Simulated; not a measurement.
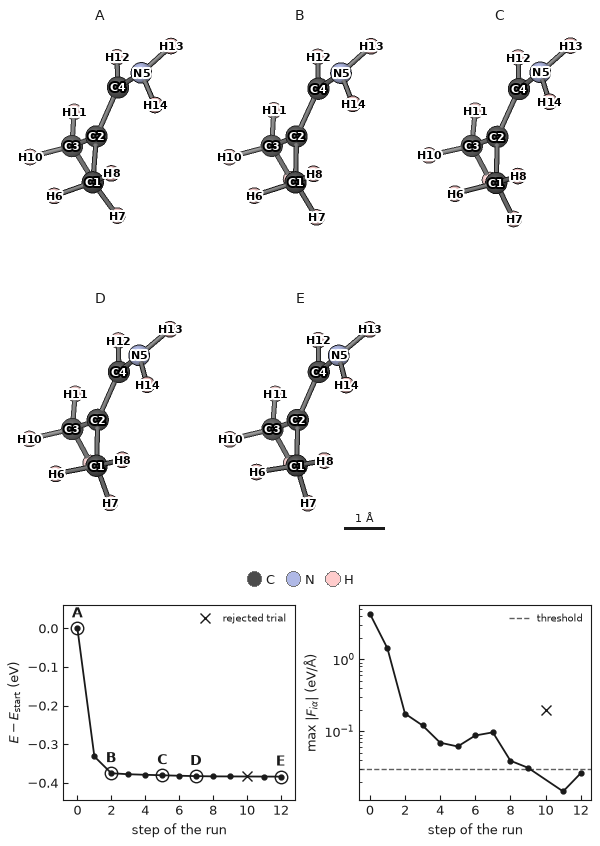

Frames of a relaxation of C4H9N (coarse preliminary run), marked on the history of the run. The picture is a ball-and-stick view, seen from a free direction.

The start comes from a force field.

These are results of RKS PBE-D4/def2-SVP, not measurements. Set-up: force threshold 0.03 eV/Å; at most 200 steps.

> What happens along the run?

The atom that moves furthest after the best rigid fit is an H atom (0.36 Å). Largest moves by element: H 0.36 Å, C 0.10 Å, N 0.07 Å. Some distances before and after: C–H 1.032 → 1.104 Å, C–H 1.050 → 1.115 Å, C–C 1.460 → 1.506 Å, C–H 1.151 → 1.114 Å. Bond angles that change, for instance: C–C–C 129.3° → 122.8°, C–C–N 123.6° → 127.7°, C–C–C 112.4° → 116.4°. After 11 accepted moves (12 points after the start) the energy has fallen by 0.384 eV. The largest force component goes from 4.3 to 0.026 eV/Å. The line search rejected the trial step at point 10 of the run, counted from 0. From step 0 to 2: a C atom moves most (0.08 Å), energy −0.375 eV. From step 2 to 5: an H atom moves most (0.13 Å), energy −0.005 eV. From step 5 to 7: H atoms move most (0.13 Å), energy −0.002 eV. From step 7 to 12: an H atom moves most (0.07 Å), energy −0.001 eV.

Timing: the run behind this (14 atoms in its input) needed 14 s of wall time on 4 threads of Arm Neoverse V2. Command: `dft run in.yaml --threads 4 --pin off --events-out ev --progress --plain --max-ram 10444MiB`. The host was shared, so the time is rough. The program was a development build.
